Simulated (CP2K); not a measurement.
# A workflow on B2SiH5OF (SMILES B[SiH](F)BO)

Wanted: a geometry optimisation (singlet B2SiH5OF, GFN2-xTB), then energy and forces (doublet B2SiH5OF−, GFN2-xTB), then a geometry optimisation (doublet B2SiH5OF−, GFN2-xTB), then energy and forces (singlet B2SiH5OF, GFN2-xTB) of B2FH5OSi. 

Program for the calculation: CP2K 2026.2.

2 further runs of the same task are left out: 2 set aside as unsound or not needed.

## (1) Starting point

B2SiH5OF: 10 atoms, total charge 0, spin state singlet. As SMILES, `B[SiH](F)BO`. The shape is that of a GFN2-xTB optimisation. This is one conformer, not always the lowest. The run starts from this shape.

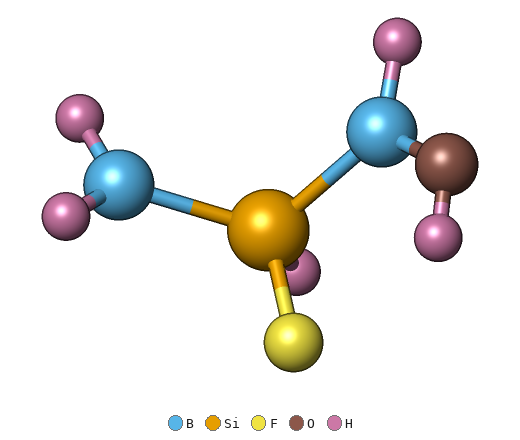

Viewed from a chosen angle; boron blue, silicon amber, fluorine yellow, oxygen brown, hydrogen pink.

## (2) A structure relaxation at GFN2-xTB (run 1)

File molecule.xyz:

```xyz
10

B     -1.348650    -0.097360     1.460940
Si     0.102770    -0.642410     0.293740
F      1.566360    -0.253560     0.980730
B      0.251830     0.333000    -1.435450
O      1.307150     1.090740    -1.703670
H     -2.442880    -0.465090     1.268690
H     -1.201360     0.679120     2.324360
H      0.316710    -2.094390     0.146150
H     -0.558180     0.320780    -2.290140
H      2.006240     1.129160    -1.045350
```

File molecule.inp:

```
&GLOBAL
    PROJECT_NAME molecule
    RUN_TYPE GEO_OPT
    PRINT_LEVEL LOW
&END GLOBAL

&FORCE_EVAL
    METHOD QS
    &DFT
        ! Quickstep
        &QS
            METHOD XTB
            EPS_DEFAULT 1.0E-10
            &XTB
                GFN_TYPE TBLITE
                &TBLITE
                    METHOD GFN2
                &END TBLITE
                CHECK_ATOMIC_CHARGES F
            &END XTB
        &END QS
        ! cluster boundary conditions
        &POISSON
            PERIODIC NONE
            POISSON_SOLVER ANALYTIC
        &END POISSON
        ! self-consistent field
        &SCF
            SCF_GUESS ATOMIC
            EPS_SCF 1.0E-06
            MAX_SCF 150
            ADDED_MOS 4
            &DIAGONALIZATION
                ALGORITHM STANDARD
            &END DIAGONALIZATION
            &MIXING
                METHOD DIRECT_P_MIXING
                ALPHA 0.4
            &END MIXING
        &END SCF
        ! extra output
        &PRINT
            &MOMENTS
                PERIODIC F
                REFERENCE COM
                MAX_MOMENT 1
            &END MOMENTS
            &MULLIKEN OFF
            &END MULLIKEN
            &HIRSHFELD OFF
            &END HIRSHFELD
        &END PRINT
    &END DFT
    ! atoms, cell and kinds
    &SUBSYS
        ! box in angstrom
        &CELL
            ABC 16.4 15.2 16.6
            PERIODIC NONE
        &END CELL
        &TOPOLOGY
            COORD_FILE_NAME molecule.xyz
            COORD_FILE_FORMAT XYZ
            &CENTER_COORDINATES
            &END CENTER_COORDINATES
        &END TOPOLOGY
    &END SUBSYS
&END FORCE_EVAL

! ionic moves
&MOTION
    &GEO_OPT
        OPTIMIZER BFGS
        MAX_ITER 100
        MAX_FORCE 4.5E-04
        RMS_FORCE 3.0E-04
    &END GEO_OPT
    &PRINT
        &TRAJECTORY
            &EACH
                GEO_OPT 1
            &END EACH
        &END TRAJECTORY
        &FORCES ON
            &EACH
                GEO_OPT 1
            &END EACH
        &END FORCES
        &RESTART OFF
        &END RESTART
        &RESTART_HISTORY OFF
        &END RESTART_HISTORY
    &END PRINT
&END MOTION
```

The run is started by

```console
$ OMP_NUM_THREADS=1 cp2k.psmp molecule.inp > molecule.out
```

The log of the run:

```text
CP2K| version string:                                       CP2K version 2026.2
[...]
 GLOBAL| Method name                                                        CP2K
[...]
 GLOBAL| Run type                                                        GEO_OPT
[...]
                             - Atoms:                                         10
[...]
                             - Spherical basis functions:                     30
[...]
 Number of electrons:                                                         28
[...]
  *** SCF run converged in    17 steps ***
[...]
 ENERGY| Total FORCE_EVAL ( QS ) energy [hartree]            -15.608103627060578
[...]
 OPT| Step number                                                              0
[...]
 OPT| Total energy [hartree]                                      -15.6081036271
[...]
 OPT| Step number                                                              1
[...]
 OPT| Total energy [hartree]                                      -15.6081036893
[...]
 ***                    GEOMETRY OPTIMIZATION COMPLETED                      ***
[...]
  *** SCF run converged in     1 steps ***
[...]
  Fermi energy:                                                -0.31700034025127
[...]
 TB_DIPOLE| Moment [Debye]         -0.88108559      -0.23943595      -0.28465010
 TB_DIPOLE| Derivative [a.u.]       0.00000000       0.00000000       0.00000000
 ENERGY| Total FORCE_EVAL ( QS ) energy [hartree]            -15.608103689313889
[...]
```

Run time: 0.52 s. Hardware: 1 thread of Arm Neoverse N1, shared host; peak memory 0.14 GiB.

## (3) The doublet anion: energy and gradient at GFN2-xTB (run 2)

File molecule.xyz:

```xyz
10

B      7.069600     7.985572     9.743555
Si     8.521124     7.440118     8.576682
F      9.984683     7.829094     9.263599
B      8.670074     8.415755     6.847565
O      9.725489     9.173292     6.579141
H      5.975461     7.617396     9.551663
H      7.216961     8.761641    10.607329
H      8.735085     5.988158     8.429021
H      7.860186     8.403410     5.992799
H     10.424527     9.211703     7.237546
```

File molecule.inp:

```
&GLOBAL
  PROJECT molecule
  RUN_TYPE ENERGY_FORCE
  PRINT_LEVEL MEDIUM
&END

&FORCE_EVAL
  METHOD QS
  &DFT
    CHARGE -1
    MULTIPLICITY 2
    UKS T
    &QS
      METHOD XTB
      EPS_DEFAULT 1.0E-10
      &XTB
        GFN_TYPE TBLITE
        &TBLITE
          METHOD GFN2
        &END
        CHECK_ATOMIC_CHARGES F
      &END
    &END
    &POISSON
      PERIODIC NONE
      POISSON_SOLVER ANALYTIC
    &END
    &SCF
      SCF_GUESS ATOMIC
      EPS_SCF 1.0E-06
      MAX_SCF 150
      ADDED_MOS 8
      &DIAGONALIZATION
        ALGORITHM STANDARD
      &END
      &MIXING
        METHOD DIRECT_P_MIXING
        ALPHA 0.4
      &END
      &SMEAR ON
        METHOD FERMI_DIRAC
        ELECTRONIC_TEMPERATURE [K] 300
      &END
    &END
    &PRINT
      &MOMENTS
        PERIODIC F
        REFERENCE COM
        MAX_MOMENT 1
      &END
      &MO ON
        ENERGIES T
        OCCUPATION_NUMBERS T
        NDIGITS 6
        &EACH
          QS_SCF 0
        &END
        ADD_LAST NUMERIC
      &END
      &HIRSHFELD OFF
      &END
    &END
  &END
  &SUBSYS
    &CELL
      ABC 16.4 15.2 16.6
      PERIODIC NONE
    &END
    &TOPOLOGY
      COORD_FILE_NAME molecule.xyz
      COORD_FILE_FORMAT XYZ
      &CENTER_COORDINATES
      &END
    &END
  &END
  &PRINT
    &FORCES ON
    &END
  &END
&END
```

The run is started by

```console
$ OMP_NUM_THREADS=1 cp2k.psmp molecule.inp > molecule.out
```

The log of the run:

```text
CP2K| version string:                                       CP2K version 2026.2
[...]
 GLOBAL| Method name                                                        CP2K
[...]
 GLOBAL| Run type                                                   ENERGY_FORCE
[...]
                             - Atoms:                                         10
[...]
                             - Spherical basis functions:                     30
[...]
 Number of electrons:                                                         15
[...]
  *** SCF run converged in    20 steps ***
[...]
  Fermi energy:                                                -0.02837624229192
[...]
 TB_DIPOLE| Moment [Debye]          2.71192847       0.37874170      -1.74143218
 TB_DIPOLE| Derivative [a.u.]       0.00000000       0.00000000       0.00000000
[...]
 ENERGY| Total FORCE_EVAL ( QS ) energy [hartree]            -15.765372521776127
 FORCES| Atomic forces [hartree/bohr]
 FORCES|   Atom     x               y               z               |f|
 FORCES|      1  2.00488680E-02 -7.25043150E-03 -1.01534585E-02   2.36139489E-02
 FORCES|      2 -3.24417938E-02  2.01252364E-02 -6.46344596E-03   3.87204243E-02
 FORCES|      3  1.75896796E-02  2.11523070E-03  6.21023771E-03   1.87733343E-02
 FORCES|      4 -1.95393572E-02 -4.12961934E-02  2.73172897E-02   5.32296570E-02
 FORCES|      5  3.24431213E-02  3.58249314E-02 -1.58232279E-02   5.08562324E-02
 FORCES|      6 -1.33895578E-02 -2.35678905E-03 -3.18516645E-03   1.39635239E-02
 FORCES|      7 -1.57896727E-04  9.04537527E-03  9.00915168E-03   1.27674805E-02
 FORCES|      8  6.06765372E-03 -1.57002324E-02 -1.91610774E-03   1.69406372E-02
 FORCES|      9 -6.09372200E-03  4.22407726E-03 -6.51750579E-03   9.87188727E-03
 FORCES|     10 -4.52699509E-03 -4.73120468E-03  1.52223324E-03   6.72273577E-03
 FORCES| Sum    -3.46944695E-18 -4.51028104E-17 -1.18828558E-16
 FORCES| Total atomic force                                       1.27147657E-16
[...]
```

It took 0.52 s on 1 thread of Arm Neoverse N1, shared host; peak memory 0.14 GiB.

## (4) The doublet anion: a structure relaxation at GFN2-xTB (run 3)

molecule.xyz is that of step 3.

File molecule.inp:

```
&FORCE_EVAL
 METHOD Quickstep
 &DFT
  CHARGE -1
  MULTIPLICITY 2
  UKS T
  ! Quickstep
  &QS
   METHOD XTB
   EPS_DEFAULT 1.0E-10
   &XTB
    GFN_TYPE TBLITE
    &TBLITE
     METHOD GFN2
    &END TBLITE
    CHECK_ATOMIC_CHARGES F
   &END XTB
  &END QS
  ! no periodic images
  &POISSON
   PERIODIC NONE
   POISSON_SOLVER ANALYTIC
  &END POISSON
  &SCF
   SCF_GUESS ATOMIC
   EPS_SCF 1.0E-06
   MAX_SCF 150
   ADDED_MOS 8
   &DIAGONALIZATION
    ALGORITHM STANDARD
   &END DIAGONALIZATION
   &MIXING
    METHOD DIRECT_P_MIXING
    ALPHA 0.4
   &END MIXING
   &SMEAR ON
    METHOD FERMI_DIRAC
    ELECTRONIC_TEMPERATURE [K] 300
   &END SMEAR
  &END SCF
  &PRINT
   &MOMENTS
    PERIODIC F
    REFERENCE COM
    MAX_MOMENT 1
   &END MOMENTS
   &MULLIKEN OFF
   &END MULLIKEN
   &HIRSHFELD OFF
   &END HIRSHFELD
  &END PRINT
 &END DFT
 ! structure
 &SUBSYS
  ! vacuum box
  &CELL
   ABC 16.4 15.2 16.6
   PERIODIC NONE
  &END CELL
  &TOPOLOGY
   COORD_FILE_NAME molecule.xyz
   COORD_FILE_FORMAT XYZ
   &CENTER_COORDINATES
   &END CENTER_COORDINATES
  &END TOPOLOGY
 &END SUBSYS
&END FORCE_EVAL
&MOTION
 &GEO_OPT
  OPTIMIZER BFGS
  MAX_ITER 100
  MAX_FORCE 4.5E-04
  RMS_FORCE 3.0E-04
 &END GEO_OPT
 ! extra output
 &PRINT
  &TRAJECTORY
   &EACH
    GEO_OPT 1
   &END EACH
  &END TRAJECTORY
  &FORCES ON
   &EACH
    GEO_OPT 1
   &END EACH
  &END FORCES
  &RESTART OFF
  &END RESTART
  &RESTART_HISTORY OFF
  &END RESTART_HISTORY
 &END PRINT
&END MOTION
&GLOBAL
 PROJECT_NAME molecule
 RUN_TYPE GEO_OPT
 PRINT_LEVEL LOW
&END GLOBAL
```

The run is started by

```console
$ OMP_NUM_THREADS=1 cp2k.psmp molecule.inp > molecule.out
```

The log of the run:

```text
CP2K| version string:                                       CP2K version 2026.2
[...]
 GLOBAL| Method name                                                        CP2K
[...]
 GLOBAL| Run type                                                        GEO_OPT
[...]
                             - Atoms:                                         10
[...]
                             - Spherical basis functions:                     30
[...]
 Number of electrons:                                                         15
[...]
  *** SCF run converged in    20 steps ***
[...]
 ENERGY| Total FORCE_EVAL ( QS ) energy [hartree]            -15.765372521776127
[...]
 OPT| Step number                                                              0
[...]
 OPT| Total energy [hartree]                                      -15.7653725218
[...]
 OPT| Step number                                                             41
[...]
 OPT| Total energy [hartree]                                      -15.7754975100
[...]
 OPT| Step number                                                             42
[...]
 OPT| Total energy [hartree]                                      -15.7754977819
[...]
 ***                    GEOMETRY OPTIMIZATION COMPLETED                      ***
[...]
  *** SCF run converged in     4 steps ***
[...]
  Fermi energy:                                                -0.05248936354894
[...]
 TB_DIPOLE| Moment [Debye]          2.10821194      -0.20430831      -0.83531003
 TB_DIPOLE| Derivative [a.u.]       0.00000000       0.00000000       0.00000000
 ENERGY| Total FORCE_EVAL ( QS ) energy [hartree]            -15.775497781921935
[...]
```

Run time: 3.9 s. Hardware: 1 thread of Arm Neoverse N1, shared host; peak memory 0.14 GiB.

Steps, from the record of the run:

| step | energy from the first frame kept (eV) | largest force (eV/Å) |
| --- | --- | --- |
| 1 | 0.0000 | 1.0944 |
| 3 | -0.0518 | 0.2607 |
| 5 | -0.0603 | 0.1917 |
| 7 | -0.0689 | 0.2073 |
| 9 | -0.0759 | 0.2297 |
| 11 | -0.0804 | 0.1058 |
| 13 | -0.0825 | 0.0613 |
| 15 | -0.0837 | 0.0810 |
| 17 | -0.0853 | 0.0711 |
| 19 | -0.0864 | 0.0305 |
| 21 | -0.0868 | 0.0276 |
| 23 | -0.0873 | 0.0336 |
| 25 | -0.0885 | 0.0727 |
| 27 | -0.0898 | 0.0489 |
| 29 | -0.0905 | 0.0505 |
| 31 | -0.0912 | 0.0434 |
| 33 | -0.0918 | 0.0251 |
| 35 | -0.0921 | 0.0320 |
| 37 | -0.0925 | 0.0396 |
| 39 | -0.0927 | 0.0164 |
| 41 | -0.0928 | 0.0096 |
| 43 | -0.0928 | 0.0044 |

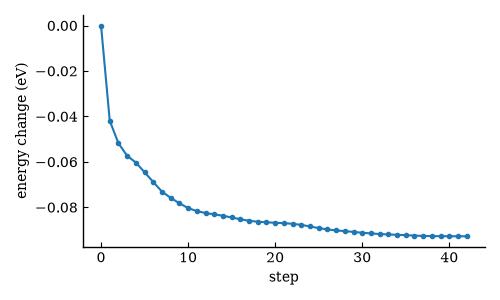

Energy along the run.

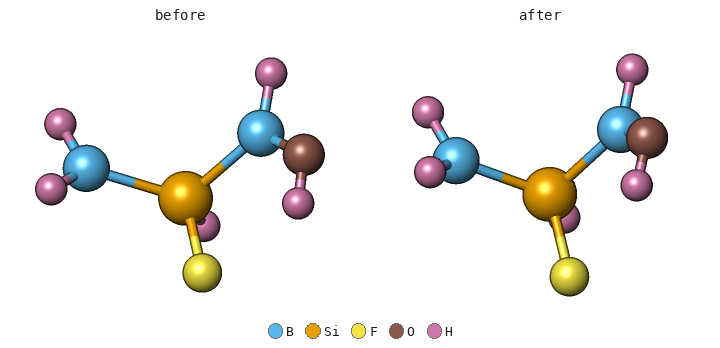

Before and after, at one scale.

After the run. Bond lengths: B1–Si2 1.914 Å, Si2–F3 1.722 Å, Si2–B4 1.941 Å, B4–O5 1.403 Å, B1–H6 1.202 Å, B1–H7 1.198 Å, Si2–H8 1.524 Å, B4–H9 1.198 Å, O5–H10 0.958 Å. Some angles: B1–Si2–F3 112.0°, B1–Si2–B4 108.0°, F3–Si2–B4 104.1°, Si2–B4–O5 122.3°, B1–Si2–H8 120.1°, F3–Si2–H8 95.7°, B4–Si2–H8 115.3°, Si2–B1–H6 120.3°, Si2–B1–H7 122.9°, Si2–B4–H9 124.4°.

## (5) Energy and forces at GFN2-xTB (run 4)

File molecule.xyz:

```xyz
10

B      7.209757     8.062849     9.639983
Si     8.583522     7.275151     8.564364
F     10.142216     7.462981     9.271800
B      8.692154     8.275192     6.904768
O      9.470431     9.435316     6.778623
H      6.055532     7.793548     9.441992
H      7.380440     9.055833    10.288586
H      8.664213     5.760639     8.418257
H      7.882600     8.213839     6.024008
H     10.102380     9.491461     7.495921
```

File gas.inp:

```
&GLOBAL
  PROJECT_NAME gas
  RUN_TYPE ENERGY_FORCE
  PRINT_LEVEL MEDIUM
&END GLOBAL

&FORCE_EVAL
  METHOD Quickstep
  &DFT
    &QS
      METHOD XTB
      EPS_DEFAULT 1.0E-10
      &XTB
        GFN_TYPE TBLITE
        &TBLITE
          METHOD GFN2
        &END TBLITE
        CHECK_ATOMIC_CHARGES F
      &END XTB
    &END QS
    &POISSON
      PERIODIC NONE
      POISSON_SOLVER ANALYTIC
    &END POISSON
    &SCF
      SCF_GUESS ATOMIC
      EPS_SCF 1.0E-06
      MAX_SCF 150
      ADDED_MOS 4
      &DIAGONALIZATION
        ALGORITHM STANDARD
      &END DIAGONALIZATION
      &MIXING
        METHOD DIRECT_P_MIXING
        ALPHA 0.4
      &END MIXING
    &END SCF
    &PRINT
      &MOMENTS
        PERIODIC F
        REFERENCE COM
        MAX_MOMENT 1
      &END MOMENTS
      &MO ON
        ENERGIES T
        OCCUPATION_NUMBERS T
        NDIGITS 6
        &EACH
          QS_SCF 0
        &END EACH
        ADD_LAST NUMERIC
      &END MO
      &HIRSHFELD OFF
      &END HIRSHFELD
    &END PRINT
  &END DFT
  &SUBSYS
    &CELL
      ABC 16.1 15.7 16.3
      PERIODIC NONE
    &END CELL
    &TOPOLOGY
      COORD_FILE_NAME molecule.xyz
      COORD_FILE_FORMAT XYZ
      &CENTER_COORDINATES
      &END CENTER_COORDINATES
    &END TOPOLOGY
  &END SUBSYS
  &PRINT
    &FORCES ON
    &END FORCES
  &END PRINT
&END FORCE_EVAL
```

The run is started by

```console
$ OMP_NUM_THREADS=1 cp2k.psmp -i gas.inp -o gas.out
```

The log of the run:

```text
CP2K| version string:                                       CP2K version 2026.2
[...]
 GLOBAL| Method name                                                        CP2K
[...]
 GLOBAL| Run type                                                   ENERGY_FORCE
[...]
                             - Atoms:                                         10
[...]
                             - Spherical basis functions:                     30
[...]
 Number of electrons:                                                         28
[...]
  *** SCF run converged in    18 steps ***
[...]
  Fermi energy:                                                -0.33168297655297
[...]
 TB_DIPOLE| Moment [Debye]         -1.30274244      -0.39663097       0.02399217
 TB_DIPOLE| Derivative [a.u.]       0.00000000       0.00000000       0.00000000
[...]
 ENERGY| Total FORCE_EVAL ( QS ) energy [hartree]            -15.597518818869661
 FORCES| Atomic forces [hartree/bohr]
 FORCES|   Atom     x               y               z               |f|
 FORCES|      1 -1.88397509E-02  1.47069034E-02  4.57564639E-03   2.43344563E-02
 FORCES|      2  2.89212948E-02 -2.54779360E-02  1.09462263E-02   4.00672733E-02
 FORCES|      3 -1.88784682E-02 -9.17145996E-05 -8.02208675E-03   2.05124072E-02
 FORCES|      4  6.50791142E-03  4.81038383E-02 -2.14479000E-02   5.30692433E-02
 FORCES|      5 -1.99960759E-02 -4.30122822E-02  7.65733533E-03   4.80472086E-02
 FORCES|      6  1.25815726E-02  9.13441759E-04  3.40513579E-03   1.30661890E-02
 FORCES|      7 -2.89493172E-04 -1.12449016E-02 -3.95126460E-03   1.19224205E-02
 FORCES|      8 -1.74396502E-03  1.41145842E-02  1.37639376E-03   1.42883645E-02
 FORCES|      9  7.94259852E-03 -3.30292781E-03  5.57165253E-03   1.02487812E-02
 FORCES|     10  3.79437593E-03  5.29099468E-03 -1.11138708E-04   6.51185574E-03
 FORCES| Sum     1.95156391E-17 -3.72965547E-17 -5.34511671E-17
 FORCES| Total atomic force                                       6.80361700E-17
[...]
```

Run time: 0.48 s. Hardware: 1 thread of Arm Neoverse N1, shared host; peak memory 0.14 GiB.

## (6) Summary of results

```
                                                              quantity         value
                              run 1, GFN2-xTB: total energy at the end  -15.60810 Eh
            run 1, GFN2-xTB: dipole moment (from atomic charges alone)        0.96 D
                                    doublet anion, run 2: total energy  -15.76537 Eh
              doublet anion, run 2: HOMO energy (highest over α and β)      -0.98 eV
               doublet anion, run 2: LUMO energy (lowest over α and β)      -0.56 eV
                        doublet anion, run 2: largest force on an atom    2.737 eV/Å
                         doublet anion, run 3: total energy at the end  -15.77550 Eh
                                         run 4, GFN2-xTB: total energy  -15.59752 Eh
            run 4, GFN2-xTB: dipole moment (from atomic charges alone)        1.36 D
                                          run 4, GFN2-xTB: HOMO energy     -10.08 eV
                                          run 4, GFN2-xTB: LUMO energy      -8.13 eV
                                        run 4, GFN2-xTB: HOMO–LUMO gap       1.95 eV
                             run 4, GFN2-xTB: largest force on an atom    2.729 eV/Å
adiabatic electron affinity (to the doublet anion, no zero-point term)      4.555 eV
```

**Reading.** No empirical shift is applied, and without it xTB methods put this difference several eV too high. The largest force (run 4, GFN2-xTB) is 2.73 eV/Å: the shape isn't a stationary point for this species at this level. The adiabatic electron affinity (to the doublet anion, no zero-point term) is 4.56 eV (105 kcal/mol). The dipole (run 1, GFN2-xTB) comes from point charges on the atoms alone, without atomic dipoles, so it is partial. The optimisation (run 1, GFN2-xTB) took 1 steps and changed the energy by -0.000 eV. The optimisation (doublet anion, run 3) took 42 steps and changed the energy by -0.276 eV.
